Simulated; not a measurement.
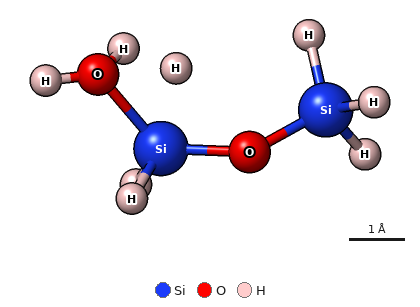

Figure 1. The structure as given in the input (ball-and-stick view, seen on its broad side). Bond lengths as drawn: H–O 0.99 to 1.11 Å, H–Si 1.50 to 1.52 Å and O–Si 1.66 to 1.88 Å.

# Run report: Si$_{2}$H$_{8}$O$_{2}$, molecular dynamics (part 1 of 3)

Si$_{2}$H$_{8}$O$_{2}$, computed with RKS LDA/def2-SVP.

It belongs to a series of runs on one base structure; here: dynamics from the highest image of the converged band.

Input:
```yaml
crystal:
  periodic: [false, false, false]
  atoms:
    - { symbol: Si, position_ang: [0.759417, 0.022392, -0.764278] }
    - { symbol: O, position_ang: [0.746011, 1.898632, -0.889751] }
    - { symbol: O, position_ang: [-0.58427, -0.87994, -0.370107] }
    - { symbol: Si, position_ang: [-1.449447, -1.245088, 1.000088] }
    - { symbol: H, position_ang: [0.664473, -0.062475, -2.274959] }
    - { symbol: H, position_ang: [2.120559, -0.555355, -0.459526] }
    - { symbol: H, position_ang: [0.88605, 1.740263, 0.204238] }
    - { symbol: H, position_ang: [0.739703, 0.730361, 0.827136] }
    - { symbol: H, position_ang: [1.288796, 2.435951, -1.512003] }
    - { symbol: H, position_ang: [-1.26139, -0.179052, 2.052362] }
    - { symbol: H, position_ang: [-1.006318, -2.571645, 1.559311] }
    - { symbol: H, position_ang: [-2.903582, -1.334145, 0.627391] }
basis:
  gaussian: { orbitals: def2-SVP }
hamiltonian:
  xc: lda
md:
  timestep: 0.5
  n_steps: 200
  ensemble: nve
  temperature: 100.0
  initial_velocities: maxwell_boltzmann
  seed: 4111
```

Launch command:
```bash
dft run input.yaml --threads 2 --pin off --max-ram 3072MiB --backend cpu --events-out ev --progress --plain --runs-dir out
```

Output:
```
Engine: dft, x86_64-unknown-linux-gnu
Functional definition: SPW92
  exchange = slater_x
  correlation = pw_c
1142 factors; their error is unknown
mean field evaluation 1: about -19868.9961 eV, gradient 6.8e1 eV
mean field evaluation 2: about -19827.7499 eV, gradient 1.6e2 eV
mean field evaluation 4: about -19876.8996 eV, gradient 1.5e1 eV
mean field evaluation 8: about -19877.3091 eV, gradient 1.1e-1 eV
mean field evaluation 16: about -19877.2351 eV, gradient 1.8e-4 eV
mean field -19877.23507138 eV, -730.4749155993 hartree, gradient 1.0e-5 eV, S^2 0.000000; 0 other end points of the search recorded, 0 dependent functions left out
the calculation of the forces begins
reference -19877.23511088 eV, -730.4749170508 hartree; 26, 26 occupied and 78, 78 virtual orbitals, 1142 factors
md step     0: t =     0.00 fs  T =   100.0 K  F+E_penalty+E_count = -19877.23507138 eV  E_kin = 0.129260 eV  conserved = -19877.10581138 eV  (27 SCF iters)
these checks for a lower state are left out or cut short: starts, cluster_reference, orbital_swaps, neighbouring_geometries, increment
1142 factors; their error is unknown
mean field -19877.23358578 eV, -730.4748610047 hartree, gradient 1.3e-5 eV, S^2 0.000000; 0 other end points of the search recorded, 0 dependent functions left out
the calculation of the forces begins
reference -19877.23362530 eV, -730.4748624568 hartree; 26, 26 occupied and 78, 78 virtual orbitals, 1142 factors
md step     1: t =     0.50 fs  T =    98.9 K  F+E_penalty+E_count = -19877.23358578 eV  E_kin = 0.127782 eV  conserved = -19877.10580386 eV  (30 SCF iters)
[... from here on the SCF iterations and repeated set-up lines of each step are left out, up to the last step ...]
md step     2: t =     1.00 fs  T =    95.6 K  F+E_penalty+E_count = -19877.22929691 eV  E_kin = 0.123523 eV  conserved = -19877.10577416 eV  (30 SCF iters)
md step     3: t =     1.50 fs  T =    90.5 K  F+E_penalty+E_count = -19877.22269036 eV  E_kin = 0.116964 eV  conserved = -19877.10572684 eV  (30 SCF iters)
md step     4: t =     2.00 fs  T =    84.2 K  F+E_penalty+E_count = -19877.21453289 eV  E_kin = 0.108864 eV  conserved = -19877.10566918 eV  (30 SCF iters)
md step     5: t =     2.50 fs  T =    77.5 K  F+E_penalty+E_count = -19877.20574468 eV  E_kin = 0.100133 eV  conserved = -19877.10561195 eV  (30 SCF iters)
md step     6: t =     3.00 fs  T =    70.9 K  F+E_penalty+E_count = -19877.19723752 eV  E_kin = 0.091673 eV  conserved = -19877.10556455 eV  (30 SCF iters)
md step     7: t =     3.50 fs  T =    65.2 K  F+E_penalty+E_count = -19877.18976287 eV  E_kin = 0.084228 eV  conserved = -19877.10553442 eV  (30 SCF iters)
md step     8: t =     4.00 fs  T =    60.6 K  F+E_penalty+E_count = -19877.18379770 eV  E_kin = 0.078273 eV  conserved = -19877.10552488 eV  (30 SCF iters)
md step     9: t =     4.50 fs  T =    57.2 K  F+E_penalty+E_count = -19877.17949509 eV  E_kin = 0.073961 eV  conserved = -19877.10553441 eV  (30 SCF iters)
md step    10: t =     5.00 fs  T =    55.0 K  F+E_penalty+E_count = -19877.17670687 eV  E_kin = 0.071149 eV  conserved = -19877.10555795 eV  (30 SCF iters)
md step    11: t =     5.50 fs  T =    53.7 K  F+E_penalty+E_count = -19877.17506298 eV  E_kin = 0.069475 eV  conserved = -19877.10558820 eV  (30 SCF iters)
md step    12: t =     6.00 fs  T =    53.0 K  F+E_penalty+E_count = -19877.17408161 eV  E_kin = 0.068463 eV  conserved = -19877.10561853 eV  (30 SCF iters)
md step    13: t =     6.50 fs  T =    52.3 K  F+E_penalty+E_count = -19877.17327589 eV  E_kin = 0.067633 eV  conserved = -19877.10564338 eV  (30 SCF iters)
md step    14: t =     7.00 fs  T =    51.5 K  F+E_penalty+E_count = -19877.17223937 eV  E_kin = 0.066580 eV  conserved = -19877.10565955 eV  (30 SCF iters)
md step    15: t =     7.50 fs  T =    50.3 K  F+E_penalty+E_count = -19877.17070022 eV  E_kin = 0.065035 eV  conserved = -19877.10566537 eV  (30 SCF iters)
md step    16: t =     8.00 fs  T =    48.7 K  F+E_penalty+E_count = -19877.16855138 eV  E_kin = 0.062891 eV  conserved = -19877.10566077 eV  (30 SCF iters)
md step    17: t =     8.50 fs  T =    46.6 K  F+E_penalty+E_count = -19877.16585976 eV  E_kin = 0.060215 eV  conserved = -19877.10564516 eV  (30 SCF iters)
md step    18: t =     9.00 fs  T =    44.3 K  F+E_penalty+E_count = -19877.16286370 eV  E_kin = 0.057244 eV  conserved = -19877.10561992 eV  (27 SCF iters)
md step    19: t =     9.50 fs  T =    42.1 K  F+E_penalty+E_count = -19877.15994892 eV  E_kin = 0.054360 eV  conserved = -19877.10558898 eV  (30 SCF iters)
md step    20: t =    10.00 fs  T =    40.3 K  F+E_penalty+E_count = -19877.15759775 eV  E_kin = 0.052041 eV  conserved = -19877.10555685 eV  (22 SCF iters)
md step    21: t =    10.50 fs  T =    39.3 K  F+E_penalty+E_count = -19877.15631643 eV  E_kin = 0.050788 eV  conserved = -19877.10552861 eV  (22 SCF iters)
md step    22: t =    11.00 fs  T =    39.5 K  F+E_penalty+E_count = -19877.15654785 eV  E_kin = 0.051038 eV  conserved = -19877.10551019 eV  (23 SCF iters)
md step    23: t =    11.50 fs  T =    41.1 K  F+E_penalty+E_count = -19877.15858165 eV  E_kin = 0.053076 eV  conserved = -19877.10550576 eV  (21 SCF iters)
md step    24: t =    12.00 fs  T =    44.1 K  F+E_penalty+E_count = -19877.16248580 eV  E_kin = 0.056968 eV  conserved = -19877.10551732 eV  (21 SCF iters)
md step    25: t =    12.50 fs  T =    48.4 K  F+E_penalty+E_count = -19877.16807309 eV  E_kin = 0.062529 eV  conserved = -19877.10554449 eV  (21 SCF iters)
md step    26: t =    13.00 fs  T =    53.6 K  F+E_penalty+E_count = -19877.17491099 eV  E_kin = 0.069327 eV  conserved = -19877.10558378 eV  (22 SCF iters)
md step    27: t =    13.50 fs  T =    59.4 K  F+E_penalty+E_count = -19877.18237690 eV  E_kin = 0.076747 eV  conserved = -19877.10562961 eV  (30 SCF iters)
md step    28: t =    14.00 fs  T =    65.0 K  F+E_penalty+E_count = -19877.18974703 eV  E_kin = 0.084071 eV  conserved = -19877.10567563 eV  (30 SCF iters)
md step    29: t =    14.50 fs  T =    70.1 K  F+E_penalty+E_count = -19877.19630073 eV  E_kin = 0.090586 eV  conserved = -19877.10571495 eV  (30 SCF iters)
md step    30: t =    15.00 fs  T =    74.0 K  F+E_penalty+E_count = -19877.20142307 eV  E_kin = 0.095681 eV  conserved = -19877.10574207 eV  (30 SCF iters)
md step    31: t =    15.50 fs  T =    76.5 K  F+E_penalty+E_count = -19877.20468775 eV  E_kin = 0.098932 eV  conserved = -19877.10575555 eV  (30 SCF iters)
md step    32: t =    16.00 fs  T =    77.5 K  F+E_penalty+E_count = -19877.20590117 eV  E_kin = 0.100149 eV  conserved = -19877.10575210 eV  (30 SCF iters)
md step    33: t =    16.50 fs  T =    76.9 K  F+E_penalty+E_count = -19877.20512778 eV  E_kin = 0.099393 eV  conserved = -19877.10573440 eV  (30 SCF iters)
md step    34: t =    17.00 fs  T =    75.0 K  F+E_penalty+E_count = -19877.20266989 eV  E_kin = 0.096967 eV  conserved = -19877.10570329 eV  (30 SCF iters)
md step    35: t =    17.50 fs  T =    72.2 K  F+E_penalty+E_count = -19877.19903363 eV  E_kin = 0.093370 eV  conserved = -19877.10566336 eV  (30 SCF iters)
md step    36: t =    18.00 fs  T =    69.0 K  F+E_penalty+E_count = -19877.19486022 eV  E_kin = 0.089240 eV  conserved = -19877.10562040 eV  (30 SCF iters)
md step    37: t =    18.50 fs  T =    66.0 K  F+E_penalty+E_count = -19877.19083428 eV  E_kin = 0.085253 eV  conserved = -19877.10558144 eV  (22 SCF iters)
md step    38: t =    19.00 fs  T =    63.5 K  F+E_penalty+E_count = -19877.18757318 eV  E_kin = 0.082019 eV  conserved = -19877.10555371 eV  (22 SCF iters)
md step    39: t =    19.50 fs  T =    61.9 K  F+E_penalty+E_count = -19877.18551549 eV  E_kin = 0.079973 eV  conserved = -19877.10554275 eV  (27 SCF iters)
md step    40: t =    20.00 fs  T =    61.3 K  F+E_penalty+E_count = -19877.18483534 eV  E_kin = 0.079285 eV  conserved = -19877.10555077 eV  (22 SCF iters)
md step    41: t =    20.50 fs  T =    61.8 K  F+E_penalty+E_count = -19877.18540743 eV  E_kin = 0.079831 eV  conserved = -19877.10557598 eV  (22 SCF iters)
md step    42: t =    21.00 fs  T =    62.8 K  F+E_penalty+E_count = -19877.18683489 eV  E_kin = 0.081222 eV  conserved = -19877.10561260 eV  (22 SCF iters)
md step    43: t =    21.50 fs  T =    64.1 K  F+E_penalty+E_count = -19877.18853687 eV  E_kin = 0.082884 eV  conserved = -19877.10565260 eV  (30 SCF iters)
md step    44: t =    22.00 fs  T =    65.1 K  F+E_penalty+E_count = -19877.18987417 eV  E_kin = 0.084187 eV  conserved = -19877.10568745 eV  (30 SCF iters)
md step    45: t =    22.50 fs  T =    65.4 K  F+E_penalty+E_count = -19877.19028537 eV  E_kin = 0.084575 eV  conserved = -19877.10571037 eV  (30 SCF iters)
md step    46: t =    23.00 fs  T =    64.7 K  F+E_penalty+E_count = -19877.18940138 eV  E_kin = 0.083686 eV  conserved = -19877.10571558 eV  (30 SCF iters)
md step    47: t =    23.50 fs  T =    63.0 K  F+E_penalty+E_count = -19877.18712469 eV  E_kin = 0.081422 eV  conserved = -19877.10570265 eV  (30 SCF iters)
md step    48: t =    24.00 fs  T =    60.3 K  F+E_penalty+E_count = -19877.18364741 eV  E_kin = 0.077974 eV  conserved = -19877.10567354 eV  (30 SCF iters)
md step    49: t =    24.50 fs  T =    57.1 K  F+E_penalty+E_count = -19877.17941773 eV  E_kin = 0.073784 eV  conserved = -19877.10563367 eV  (31 SCF iters)
md step    50: t =    25.00 fs  T =    53.7 K  F+E_penalty+E_count = -19877.17505681 eV  E_kin = 0.069467 eV  conserved = -19877.10558949 eV  (30 SCF iters)
md step    51: t =    25.50 fs  T =    50.8 K  F+E_penalty+E_count = -19877.17125155 eV  E_kin = 0.065703 eV  conserved = -19877.10554881 eV  (30 SCF iters)
md step    52: t =    26.00 fs  T =    48.8 K  F+E_penalty+E_count = -19877.16864096 eV  E_kin = 0.063124 eV  conserved = -19877.10551726 eV  (30 SCF iters)
md step    53: t =    26.50 fs  T =    48.1 K  F+E_penalty+E_count = -19877.16772637 eV  E_kin = 0.062228 eV  conserved = -19877.10549801 eV  (31 SCF iters)
md step    54: t =    27.00 fs  T =    49.0 K  F+E_penalty+E_count = -19877.16881655 eV  E_kin = 0.063324 eV  conserved = -19877.10549212 eV  (30 SCF iters)
md step    55: t =    27.50 fs  T =    51.5 K  F+E_penalty+E_count = -19877.17200881 eV  E_kin = 0.066510 eV  conserved = -19877.10549899 eV  (30 SCF iters)
md step    56: t =    28.00 fs  T =    55.5 K  F+E_penalty+E_count = -19877.17719774 eV  E_kin = 0.071681 eV  conserved = -19877.10551710 eV  (30 SCF iters)
md step    57: t =    28.50 fs  T =    60.8 K  F+E_penalty+E_count = -19877.18409974 eV  E_kin = 0.078555 eV  conserved = -19877.10554455 eV  (30 SCF iters)
md step    58: t =    29.00 fs  T =    67.1 K  F+E_penalty+E_count = -19877.19228474 eV  E_kin = 0.086706 eV  conserved = -19877.10557897 eV  (27 SCF iters)
md step    59: t =    29.50 fs  T =    74.0 K  F+E_penalty+E_count = -19877.20121428 eV  E_kin = 0.095597 eV  conserved = -19877.10561767 eV  (31 SCF iters)
md step    60: t =    30.00 fs  T =    80.9 K  F+E_penalty+E_count = -19877.21028760 eV  E_kin = 0.104631 eV  conserved = -19877.10565646 eV  (30 SCF iters)
md step    61: t =    30.50 fs  T =    87.6 K  F+E_penalty+E_count = -19877.21890321 eV  E_kin = 0.113212 eV  conserved = -19877.10569094 eV  (31 SCF iters)
md step    62: t =    31.00 fs  T =    93.5 K  F+E_penalty+E_count = -19877.22653205 eV  E_kin = 0.120816 eV  conserved = -19877.10571593 eV  (30 SCF iters)
md step    63: t =    31.50 fs  T =    98.3 K  F+E_penalty+E_count = -19877.23279790 eV  E_kin = 0.127072 eV  conserved = -19877.10572626 eV  (30 SCF iters)
md step    64: t =    32.00 fs  T =   102.0 K  F+E_penalty+E_count = -19877.23755240 eV  E_kin = 0.131832 eV  conserved = -19877.10572046 eV  (30 SCF iters)
md step    65: t =    32.50 fs  T =   104.6 K  F+E_penalty+E_count = -19877.24091428 eV  E_kin = 0.135217 eV  conserved = -19877.10569723 eV  (30 SCF iters)
md step    66: t =    33.00 fs  T =   106.5 K  F+E_penalty+E_count = -19877.24326963 eV  E_kin = 0.137608 eV  conserved = -19877.10566114 eV  (30 SCF iters)
md step    67: t =    33.50 fs  T =   108.0 K  F+E_penalty+E_count = -19877.24520417 eV  E_kin = 0.139584 eV  conserved = -19877.10561983 eV  (30 SCF iters)
md step    68: t =    34.00 fs  T =   109.7 K  F+E_penalty+E_count = -19877.24738238 eV  E_kin = 0.141799 eV  conserved = -19877.10558347 eV  (30 SCF iters)
md step    69: t =    34.50 fs  T =   112.0 K  F+E_penalty+E_count = -19877.25039263 eV  E_kin = 0.144832 eV  conserved = -19877.10556105 eV  (30 SCF iters)
md step    70: t =    35.00 fs  T =   115.3 K  F+E_penalty+E_count = -19877.25460379 eV  E_kin = 0.149045 eV  conserved = -19877.10555881 eV  (30 SCF iters)
md step    71: t =    35.50 fs  T =   119.5 K  F+E_penalty+E_count = -19877.26007288 eV  E_kin = 0.154496 eV  conserved = -19877.10557709 eV  (30 SCF iters)
md step    72: t =    36.00 fs  T =   124.5 K  F+E_penalty+E_count = -19877.26653753 eV  E_kin = 0.160927 eV  conserved = -19877.10561089 eV  (30 SCF iters)
md step    73: t =    36.50 fs  T =   129.8 K  F+E_penalty+E_count = -19877.27349260 eV  E_kin = 0.167841 eV  conserved = -19877.10565133 eV  (30 SCF iters)
md step    74: t =    37.00 fs  T =   135.1 K  F+E_penalty+E_count = -19877.28032546 eV  E_kin = 0.174637 eV  conserved = -19877.10568874 eV  (30 SCF iters)
md step    75: t =    37.50 fs  T =   139.8 K  F+E_penalty+E_count = -19877.28646571 eV  E_kin = 0.180750 eV  conserved = -19877.10571578 eV  (29 SCF iters)
md step    76: t =    38.00 fs  T =   143.7 K  F+E_penalty+E_count = -19877.29150513 eV  E_kin = 0.185778 eV  conserved = -19877.10572738 eV  (27 SCF iters)
md step    77: t =    38.50 fs  T =   146.6 K  F+E_penalty+E_count = -19877.29526832 eV  E_kin = 0.189545 eV  conserved = -19877.10572365 eV  (30 SCF iters)
md step    78: t =    39.00 fs  T =   148.6 K  F+E_penalty+E_count = -19877.29782041 eV  E_kin = 0.192114 eV  conserved = -19877.10570651 eV  (29 SCF iters)
md step    79: t =    39.50 fs  T =   149.9 K  F+E_penalty+E_count = -19877.29943408 eV  E_kin = 0.193754 eV  conserved = -19877.10568008 eV  (29 SCF iters)
md step    80: t =    40.00 fs  T =   150.8 K  F+E_penalty+E_count = -19877.30053003 eV  E_kin = 0.194882 eV  conserved = -19877.10564812 eV  (29 SCF iters)
md step    81: t =    40.50 fs  T =   151.6 K  F+E_penalty+E_count = -19877.30161570 eV  E_kin = 0.196002 eV  conserved = -19877.10561388 eV  (29 SCF iters)
md step    82: t =    41.00 fs  T =   152.9 K  F+E_penalty+E_count = -19877.30323210 eV  E_kin = 0.197652 eV  conserved = -19877.10558039 eV  (29 SCF iters)
md step    83: t =    41.50 fs  T =   155.0 K  F+E_penalty+E_count = -19877.30590986 eV  E_kin = 0.200360 eV  conserved = -19877.10555000 eV  (28 SCF iters)
md step    84: t =    42.00 fs  T =   158.3 K  F+E_penalty+E_count = -19877.31013087 eV  E_kin = 0.204606 eV  conserved = -19877.10552526 eV  (29 SCF iters)
md step    85: t =    42.50 fs  T =   163.1 K  F+E_penalty+E_count = -19877.31628514 eV  E_kin = 0.210776 eV  conserved = -19877.10550939 eV  (29 SCF iters)
md step    86: t =    43.00 fs  T =   169.5 K  F+E_penalty+E_count = -19877.32461796 eV  E_kin = 0.219112 eV  conserved = -19877.10550633 eV  (29 SCF iters)
md step    87: t =    43.50 fs  T =   177.7 K  F+E_penalty+E_count = -19877.33517053 eV  E_kin = 0.229651 eV  conserved = -19877.10551926 eV  (29 SCF iters)
md step    88: t =    44.00 fs  T =   187.4 K  F+E_penalty+E_count = -19877.34773144 eV  E_kin = 0.242182 eV  conserved = -19877.10554937 eV  (29 SCF iters)
md step    89: t =    44.50 fs  T =   198.2 K  F+E_penalty+E_count = -19877.36182041 eV  E_kin = 0.256226 eV  conserved = -19877.10559465 eV  (30 SCF iters)
md step    90: t =    45.00 fs  T =   209.7 K  F+E_penalty+E_count = -19877.37672390 eV  E_kin = 0.271074 eV  conserved = -19877.10564963 eV  (29 SCF iters)
```

Run time: the LDA/def2-SVP dynamics run behind this (12 atoms in its input) took 2.5 min of wall time on 2 threads of Intel Xeon Platinum 8488C (Sapphire Rapids), with a peak memory of 0.17 GiB. The host was shared, so the time is rough. The program was a development build.
